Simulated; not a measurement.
## Single-point calculation, with input and output: Zr

- system: Zr (slab, 5 atoms in the cell)
- method: DFT, PBEsol, plane waves, PAW, no spin polarisation

Figures and captions count atoms from 1; the log counts them from 0 in places.

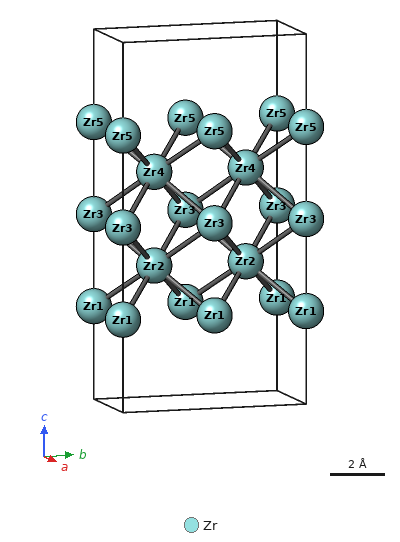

**Figure 1.** The structure as given in the input (ball-and-stick view of the 1 × 2 repeat of the cell, with the vacuum cut short, seen slightly off an axis; atoms are numbered from 1 in the order of the input).

## The input
```yaml
crystal:
  lattice:
    - [3.5778464248, 0.0, 0.0]
    - [0.0, 3.5778464248, 0.0]
    - [0.0, 0.0, 23.1557]
  atoms:
    - { symbol: Zr, position: [0.0, 0.0, 0.350301232] }
    - { symbol: Zr, position: [0.5, 0.5, 0.4237952619] }
    - { symbol: Zr, position: [0.0, 0.0, 0.4999999921] }
    - { symbol: Zr, position: [0.5, 0.5, 0.5762047351] }
    - { symbol: Zr, position: [0.0, 0.0, 0.6496987789] }
kpoints:
  mp_grid: { grid: [15, 15, 1] }
scf:
  occupations: { method: fermi_dirac, width: 0.1 }
hamiltonian:
  xc: pbesol
  pseudopotentials: { kind: paw }
output:
  forces: true
  stress: true
  eigenvalues: true
efield:
  axis: 3
  amplitude: 0.3
  dipole_correction: true
basis:
  xc_grid: 1
```

Hardware: 2 threads of Intel Xeon (Sapphire Rapids), 64 GiB of memory available, shared host.

Launched with:
```bash
dft run input.yaml --threads 2 --pin off --max-ram 4096MiB --backend cpu --events-out ev --progress --plain --runs-dir out
```

## What the program printed
```
Engine: dft, x86_64-unknown-linux-gnu
Pseudopotentials: kind: paw
Pseudopotential: Zr, paw, valence charge 12, recommended cutoff 420 eV (normal), Zr.paw
Functional definition: PBEsol
  exchange = pbesol_x
  correlation = pbesol_c
Crystal: 5 atoms, lattice volume = 296.416 Å³
Basis set: ecut = 420 eV, 5753 PW (Γ)
Bands: 36, of which v1, the nominal top of the filled ones, is band 30 counted from 1 (29 counted from 0)
Symmetry: 8 space group operations
k-points: 36 of 225
Non-local potential: Zr, projectors of the file, l = 0: 3, l = 1: 2, l = 2: 2, l = 3: 2
PAW form: soft (Blöchl's): semilocal exchange-correlation on the pseudo side does not see the compensation charge
PAW frozen core: Zr, regenerated for the run's functional, and the local potential with it (the file was generated under x = pbe(κ = 0.804, μ = 0.2195149727645171), c = pbe(β = 0.06672455060314922))
PAW one-centre angular grid: Zr, 590 points (default); XC on 64 Gauss nodes
Initial density: superposition of atomic densities (neutral atoms: chi_scale 0, normalization atom, screened)
Initial wavefunctions: pseudopotential atomic-orbital guess
Functional: x = pbesol(κ = 0.804, μ = 0.12345679012345678), c = pbesol(β = 0.046)
SCF iter   1: F=—  HF=-20646.104359 eV  |F-HF|=—  |Δ(HF+E_count)|=         —  Δρ=3.68e-2  dr2=7.10e1  ethr=3.10e-3  p=0.218 e·Å  D=1.33e-1 V/Å  ΔV_dip=-3.07 eV  dr2_dipole=1.07e-3  V_vac-E_F(+/−)=9.29/6.29 eV  ⟨swp⟩=8.2  Hψ=6191  notcnv=0
efield: sawtooth ramp at fractional position 0.9500 (placed from the atoms, in the widest stretch of the axis that holds none; the zero of the levels goes with the place), width 0.1000; the density the first Hamiltonian is built on has a dipole p = 0.218 e·Å; the dipole correction subtracts the counter field D = 1.33e-1 V/Å, which shifts the + side's vacuum level by -3.07 eV against the − side's; the planar-averaged density in the ramp window peaks in size at 3.4e-7 e/Å³
preconditioner: auto → LDOS  [metal: Δε(μ)=0.008 eV  Ē_g=2.916 eV  σ=0.100 eV  W_gap=0.02  n_scr=50 (ndim 8)  ℏωp=9.6 eV  f_vac=0.507  D(μ)=6.38/eV (n_scr^D=42)  β→1.0]
SCF iter   2: F=—  HF=-20647.948255 eV  |F-HF|=—  |Δ(HF+E_count)|=    1.84e0  Δρ=5.05e-2  dr2=2.62e2  ethr=3.10e-3  p=0.213 e·Å  D=1.30e-1 V/Å  ΔV_dip=-3.01 eV  dr2_dipole=1.72e1  V_vac-E_F(+/−)=0.99/-2.07 eV  ⟨swp⟩=7.2  Hψ=16106  notcnv=0  recentre
automatic band count: the SCF goes on with 42 bands, as 36 were too few: the levels above may hold too much charge
SCF iter   3: F=—  HF=-20641.871631 eV  |F-HF|=—  |Δ(HF+E_count)|=    6.08e0  Δρ=2.02e-2  dr2=2.23e1  ethr=3.10e-3  p=0.221 e·Å  D=1.35e-1 V/Å  ΔV_dip=-3.13 eV  dr2_dipole=7.60e-6  V_vac-E_F(+/−)=7.27/4.32 eV  ⟨swp⟩=6.9  Hψ=4580  notcnv=0
SCF iter   4: F=—  HF=-20640.512086 eV  |F-HF|=—  |Δ(HF+E_count)|=    1.36e0  Δρ=4.87e-3  dr2=4.96e-1  ethr=3.10e-3  p=0.517 e·Å  D=3.16e-1 V/Å  ΔV_dip=-7.31 eV  dr2_dipole=5.14e-1  V_vac-E_F(+/−)=5.28/6.39 eV  ⟨swp⟩=3.5  Hψ=3057  notcnv=0  defer=10
SCF iter   5: F=—  HF=-20640.434253 eV  |F-HF|=—  |Δ(HF+E_count)|=   7.78e-2  Δρ=2.11e-3  dr2=3.08e-1  ethr=8.27e-4  p=0.422 e·Å  D=2.57e-1 V/Å  ΔV_dip=-5.96 eV  dr2_dipole=8.81e-2  V_vac-E_F(+/−)=5.40/5.20 eV  ⟨swp⟩=2.1  Hψ=1815  notcnv=0  defer=10
SCF iter   6: F=—  HF=-20640.379900 eV  |F-HF|=—  |Δ(HF+E_count)|=   5.44e-2  Δρ=1.46e-3  dr2=2.21e-1  ethr=5.13e-4  p=0.346 e·Å  D=2.11e-1 V/Å  ΔV_dip=-4.90 eV  dr2_dipole=1.79e-2  V_vac-E_F(+/−)=5.11/3.88 eV  ⟨swp⟩=1.9  Hψ=1642  notcnv=0  defer=10
SCF iter   7: F=—  HF=-20640.356108 eV  |F-HF|=—  |Δ(HF+E_count)|=   2.38e-2  Δρ=5.23e-4  dr2=2.11e-2  ethr=3.69e-4  p=0.306 e·Å  D=1.87e-1 V/Å  ΔV_dip=-4.32 eV  dr2_dipole=2.62e-3  V_vac-E_F(+/−)=4.85/3.05 eV  ⟨swp⟩=1.5  Hψ=1620  notcnv=0  defer=9
SCF iter   8: F=—  HF=-20640.350782 eV  |F-HF|=—  |Δ(HF+E_count)|=   5.33e-3  Δρ=3.46e-4  dr2=3.36e-3  ethr=3.52e-5  p=0.259 e·Å  D=1.58e-1 V/Å  ΔV_dip=-3.66 eV  dr2_dipole=9.18e-5  V_vac-E_F(+/−)=4.66/2.23 eV  ⟨swp⟩=2.2  Hψ=2010  notcnv=0  defer=9
SCF iter   9: F=—  HF=-20640.352051 eV  |F-HF|=—  |Δ(HF+E_count)|=   1.27e-3  Δρ=2.34e-4  dr2=6.73e-3  ethr=5.60e-6  p=0.225 e·Å  D=1.37e-1 V/Å  ΔV_dip=-3.17 eV  dr2_dipole=2.95e-3  V_vac-E_F(+/−)=4.53/1.63 eV  ⟨swp⟩=2.5  Hψ=2122  notcnv=0  defer=9  recentre
SCF iter  10: F=—  HF=-20640.351206 eV  |F-HF|=—  |Δ(HF+E_count)|=   8.44e-4  Δρ=1.08e-4  dr2=1.81e-4  ethr=5.60e-6  p=0.245 e·Å  D=1.50e-1 V/Å  ΔV_dip=-3.47 eV  dr2_dipole=2.28e-5  V_vac-E_F(+/−)=4.59/1.98 eV  ⟨swp⟩=2.3  Hψ=1890  notcnv=0  defer=9
SCF iter  11: F=—  HF=-20640.351199 eV  |F-HF|=—  |Δ(HF+E_count)|=   7.55e-6  Δρ=2.41e-5  dr2=2.06e-5  ethr=3.02e-7  p=0.245 e·Å  D=1.49e-1 V/Å  ΔV_dip=-3.46 eV  dr2_dipole=2.17e-5  V_vac-E_F(+/−)=4.58/1.96 eV  ⟨swp⟩=2.0  Hψ=1882  notcnv=0  defer=9
SCF iter  12: F=—  HF=-20640.351280 eV  |F-HF|=—  |Δ(HF+E_count)|=   8.12e-5  Δρ=1.13e-5  dr2=6.59e-7  ethr=3.44e-8  p=0.246 e·Å  D=1.50e-1 V/Å  ΔV_dip=-3.47 eV  dr2_dipole=1.08e-7  V_vac-E_F(+/−)=4.57/1.97 eV  ⟨swp⟩=2.0  Hψ=1816  notcnv=0  defer=9
SCF iter  13: F=—  HF=-20640.351280 eV  |F-HF|=—  |Δ(HF+E_count)|=   1.49e-7  Δρ=4.13e-6  dr2=5.38e-7  ethr=1.10e-9  p=0.246 e·Å  D=1.50e-1 V/Å  ΔV_dip=-3.48 eV  dr2_dipole=2.50e-7  V_vac-E_F(+/−)=4.57/1.97 eV  ⟨swp⟩=2.6  Hψ=2839  notcnv=0  defer=9
SCF iter  14: F=-20640.351280 eV  HF=-20640.351280 eV  |F-HF|=3.16e-8  |Δ(HF+E_count)|=   9.40e-9  Δρ=1.28e-6  dr2=3.33e-8  ethr=1.67e-10  p=0.246 e·Å  D=1.50e-1 V/Å  ΔV_dip=-3.48 eV  dr2_dipole=7.03e-9  V_vac-E_F(+/−)=4.57/1.97 eV  ⟨swp⟩=12.2  Hψ=8553  notcnv=0
SCF 1 converged in 14 iterations: F = -20640.351280 eV  dr2 = 3.33e-8
  greatest PAW one-centre occupation: 0.997 electrons in one spin orbital (limit 2), on the Zr atom at site 4 (counted from 0), in its partial waves of l = 0
```

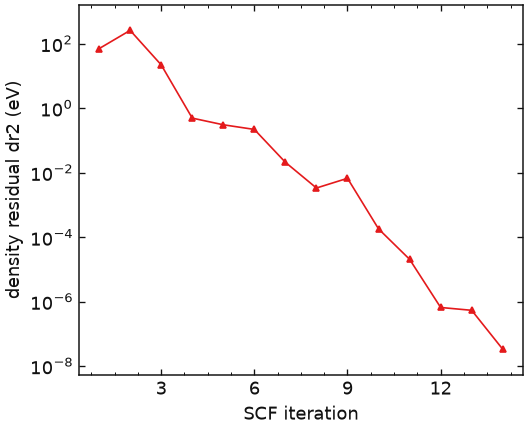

**Figure 2.** Convergence of the self-consistent field: density residual dr2 against the SCF iteration. The residual falls unevenly and jumps up by a factor of two or more 2 times on the way down.

```
SCF converged after 14 iterations
Free energy (F): -20640.351280 eV
Harris-Foulkes:  -20640.351280 eV  (|F-HF|=3.16e-8)
Internal energy: -20640.055510 eV  (E = F + TS)
E sigma→0 (E₀):  -20640.203395 eV
Entropy (-TS):   -0.295769 eV (-59.154 meV/atom)
Fermi energy:    3.402578 eV
Dipole field:    D = 0.149980 V/Å  (p = 0.245682 e·Å, saw-weighted, corrected)
Work function:   not extracted (applied field tilts the vacuum); planar V_es + V_field profile in the machine report
Levels:          The Fermi level and band energies are counted from a zero that moves with the ramp; work functions are not
--- Per-component energies (eV) ---
  E_band       = -1101.621551
  E_kinetic    = 1657.667763
  E_local      = -41716.493282  (includes V_loc(G=0)·N_el)
  E_nonlocal   = 414.341555
  E_hartree    = 19948.412187
  E_xc         = -796.416519
  E_vxc        = -943.992701  (∫ρ·V_xc dr)
  E_paw        = -14501.877143  (= ΣΔE_a)
  E_vpaw       = -409.912945  (= ΣTr[D̂ρ^β])
  E_aug_tail   = 0.000117  (compensation charges beyond the density's cutoff)
  E_efield     = -0.055281  (sawtooth field / dipole correction)
  E_vefield    = -0.036858  (∫n·V_field dr)
  E_ewald      = 14353.536491
  E_core_change = 0.828602  (= ΣΔE_core)
  E_smearing   = -0.295769  (= −TS)
  E_closure    = 0.000000  (closes the sum)
  Σ components = -20640.351280   (vs F -20640.351280, Δ=0.00e0)
--- Forces (eV/Å), atoms counted from 1 ---
  atom   1  Zr     0.00000000     0.00000000     0.29225629
  atom   2  Zr    -0.00000000     0.00000000     0.02274533
  atom   3  Zr    -0.00000000     0.00000000     0.00465994
  atom   4  Zr     0.00000000     0.00000000    -0.02456272
  atom   5  Zr    -0.00000000     0.00000000    -0.29472526
  max |Σ_I F_I| component: 3.74e-4 eV/Å
--- Stress (GPa, compression-positive) ---
       -3.229444       0.000000       0.000000
        0.000000      -3.229444       0.000000
        0.000000       0.000000      -1.146526
  P = ⅓ Tr σ = -2.5351 GPa (-25.351 kbar)
--- Band table (eV; the first three rows and the last of 36) ---
  k-point 0: bands = ["-45.5810", "-45.5598", "-44.7744", "-44.6276", "-44.5575", "-23.7493", "-23.7221", "-23.5368", "-23.5368", "-23.5193", "-23.5193", "-23.0246", "-22.9090", "-22.9090", "-22.8029", "-22.5915", "-22.5915", "-22.4828", "-22.3885", "-22.3885", "-1.5009", "-0.3897", "0.9280", "1.0141", "1.1777", "1.6552", "1.7185", "3.0622", "3.6641", "3.9169", "4.5376", "4.5376", "4.5990", "4.5990", "4.6405", "4.9042", "4.9266", "4.9266", "5.1717", "5.9171", "6.1143", "6.1143"]
  k-point 1: bands = ["-45.5802", "-45.5590", "-44.7718", "-44.6274", "-44.5594", "-23.7509", "-23.7238", "-23.5466", "-23.5341", "-23.5297", "-23.5166", "-23.0214", "-22.9410", "-22.9043", "-22.7750", "-22.6104", "-22.5927", "-22.4673", "-22.3963", "-22.3945", "-1.4266", "-0.3299", "0.9608", "1.0658", "1.2247", "1.6627", "1.7770", "3.0479", "3.6569", "3.9052", "4.3317", "4.4655", "4.4680", "4.5774", "4.7365", "4.7427", "4.7671", "5.3098", "5.4471", "5.7795", "5.9512", "6.0729"]
  k-point 2: bands = ["-45.5780", "-45.5567", "-44.7644", "-44.6267", "-44.5648", "-23.7557", "-23.7289", "-23.5741", "-23.5577", "-23.5264", "-23.5090", "-23.0164", "-22.9964", "-22.8903", "-22.7330", "-22.6433", "-22.5963", "-22.4411", "-22.4159", "-22.4124", "-1.2093", "-0.1591", "1.0369", "1.1968", "1.3763", "1.6275", "1.9990", "3.0443", "3.6067", "3.8710", "4.0522", "4.1041", "4.3298", "4.6507", "4.6566", "4.6723", "4.8282", "5.5848", "5.7040", "5.7386", "5.9501", "6.1576"]
  k-point 35: bands = ["-45.5511", "-45.5297", "-44.6733", "-44.6176", "-44.6095", "-23.7489", "-23.7479", "-23.7269", "-23.7242", "-23.6888", "-23.6604", "-23.1554", "-23.1507", "-22.8072", "-22.7978", "-22.7160", "-22.7008", "-22.6805", "-22.4273", "-22.4233", "1.0544", "1.0928", "2.0911", "2.1675", "2.6455", "2.7430", "2.8066", "2.8338", "2.9224", "3.0291", "3.0540", "3.8976", "3.9402", "5.4716", "5.4986", "5.7750", "5.8019", "6.0109", "6.1186", "7.2122", "7.3580", "7.3890"]
```

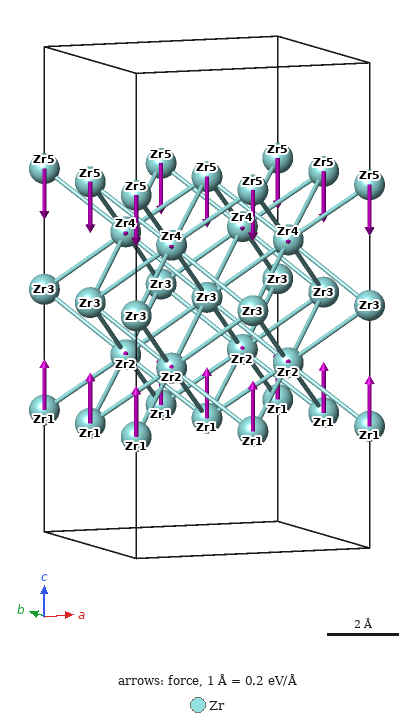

**Figure 3.** Forces on the atoms as pink arrows (ball-and-stick view of the 2 × 2 repeat of the cell, with the vacuum cut short, seen slightly off an axis; atoms are numbered from 1 in the order of the input); the smallest are left out. The largest act on Zr1, Zr5 (0.29 eV/Å). The geometry is not a stationary point of this energy.

## Results in brief

```json
{"quantity": "outcome", "value": "converged"}
{"quantity": "electrons treated", "value": "60"}
{"quantity": "free energy", "value": "−20640.3513 eV"}
{"quantity": "Fermi energy", "value": "3.403 eV"}
{"quantity": "largest force (length of the vector)", "value": "0.295 eV/Å"}
{"quantity": "wall time", "value": "26 s (CPU time 51 s)"}
{"quantity": "peak memory", "value": "0.69 GiB"}
```

## Notes

Settings chosen away from the usual ones: basis.xc_grid = 1, hamiltonian.xc = "pbesol", kpoints.mp_grid.grid = [15, 15, 1].
